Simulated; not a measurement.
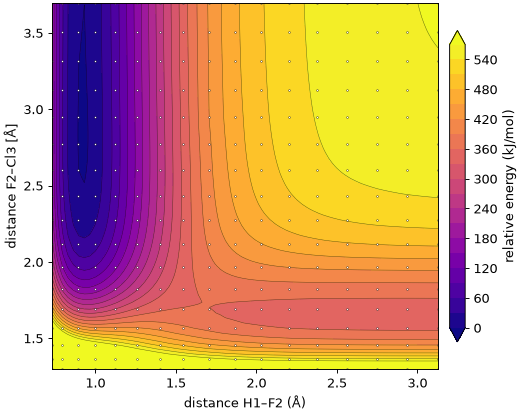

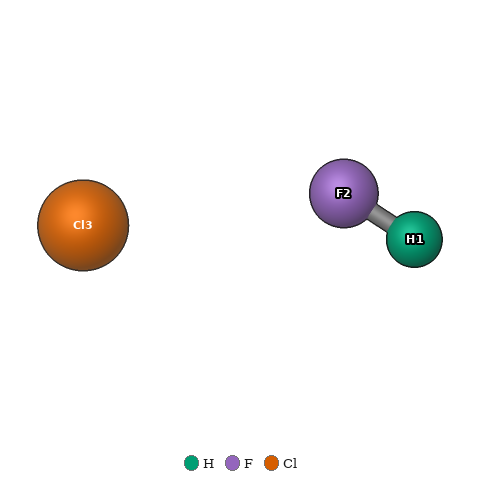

Energy landscape of the system H + FCl, spin multiplicity 2. The first coordinate is: distance H1–F2; the second: distance F2–Cl3. Nothing is relaxed (the angle H1–F2–Cl3 is fixed at 140 degrees). The grid has 17 × 17 points. Points are written as (first, second). Energies: kJ/mol, counted from the lowest grid point. In part of the range the unrestricted reference is strongly spin-contaminated. Method: UKS PBE0-D4/def2-SVPD.

In the figure: filled contours, dots at the grid points, one colour for all values above the top of the scale. Between grid points the surface is interpolated. The second picture is the structure at the lowest point.

Where are the wells?

The lowest grid point is at (0.889 Å, 2.771 Å). Some other grid points that lie below all their computed neighbours, which need not make them true minima: (2.935 Å, 1.692 Å) (347 kJ/mol higher). The highest grid point, (0.728 Å, 1.296 Å), lies 1385 kJ/mol above the lowest. On the interpolated surface the lowest path from the side where the first distance is long, about (3.06 Å, 1.63 Å), to the well on the other side, about (0.92 Å, 2.87 Å), has its top at (1.703 Å, 1.692 Å), about 15 kJ/mol above the start and 360 kJ/mol above the end.

The whole map (289 points run) took 29 min on 1 thread of Arm Neoverse V2, on a shared host.
